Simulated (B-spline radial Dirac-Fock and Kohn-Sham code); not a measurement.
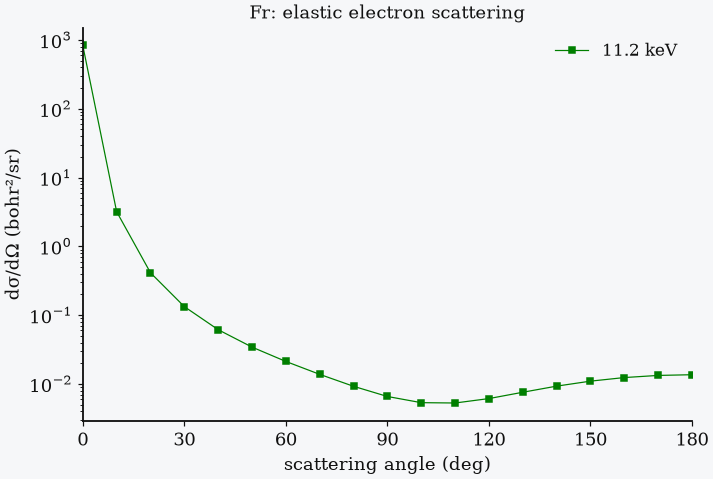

Differential cross section for elastic electron scattering against angle at 11.2 keV, computed at the marked angles. Species: neutral Fr. Level of theory: Dirac partial waves in the static Dirac–Fock field with Furness–McCarthy exchange, no polarisation or absorption; calculated with a radial B-spline solver.

**Where are the minima at 11.2 keV?**

Near 110° (0.0053 bohr²/sr), to the spacing of the grid.
